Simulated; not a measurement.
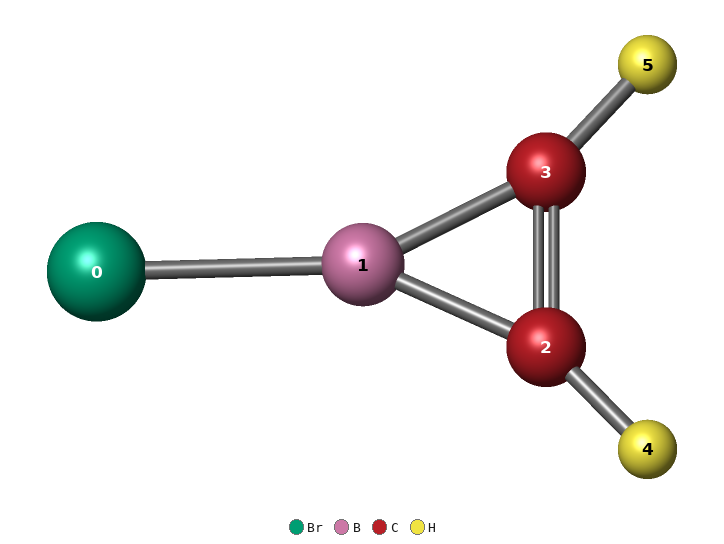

The structure as it stands in the input. Atoms are numbered from 0, in the order of the input.

Input:

```yaml
crystal:
  periodic: [false, false, false]
  atoms:
    - {symbol: Br, position_ang: [-1.270008, -2.244215, 0.716516]}
    - {symbol: B, position_ang: [-0.370129, -0.670337, 0.206192]}
    - {symbol: C, position_ang: [0.841711, 0.117263, -0.012979]}
    - {symbol: C, position_ang: [-0.343067, 0.708960, -0.277239]}
    - {symbol: H, position_ang: [1.894493, 0.361604, -0.048793]}
    - {symbol: H, position_ang: [-0.710901, 1.662724, -0.629895]}
basis:
  gaussian: {orbitals: "6-31G*"}
hamiltonian: {xc: {name: revPBE}, dispersion: d3bjatm}
md: {timestep: 0.5 fs, n_steps: 20, ensemble: nve, temperature: 500, initial_velocities: maxwell_boltzmann, seed: 258}
```

It was started with:

```sh
dft run in.yaml --threads 2 --pin off --events-out ev --progress --plain --max-ram 4352MiB
```

Result (its end):

```
mean field -72813.35058885 eV, -2675.8412794784 hartree, gradient 2.2e-5 eV, S^2 0.000000; 1 other end points of the search recorded, 0 dependent functions left out
the calculation of the forces begins
reference -72813.35061915 eV, -2675.8412805920 hartree; 27, 27 occupied and 57, 57 virtual orbitals, 905 factors
md step    20: t =    10.00 fs  T =   109.9 K  F+E_penalty+E_count = -72813.64716378 eV  E_kin = 0.056799 eV  conserved = -72813.59036450 eV  (48 SCF iters, 3 dispersion substeps)
Total energy: -72813.64719409 eV, -2675.8521795200 hartree
Atom 0 at    -1.269110    -2.236028     0.717806 Å, force    -0.447906    -0.910810     0.127671 eV/Å
Atom 1 at    -0.376698    -0.710395     0.134889 Å, force     1.026666     0.740263     0.618129 eV/Å
Atom 2 at     0.878462     0.109204     0.014896 Å, force    -1.934146     0.483120    -0.563342 eV/Å
Atom 3 at    -0.362495     0.712012    -0.238681 Å, force     0.662506    -1.266866    -0.417937 eV/Å
Atom 4 at     1.924643     0.373396    -0.096967 Å, force     0.341905     0.114139     0.107522 eV/Å
Atom 5 at    -0.948200     1.491230    -0.710940 Å, force     0.350977     0.840154     0.127957 eV/Å
Dipole moment:     0.167303     0.339330    -0.160181 e Å
```

Self-consistency was reached.

Timing: the run behind this (6 atoms in its input) took 24 s of wall time on 2 threads of Arm Neoverse V1. The host was shared, and the program was a development build.
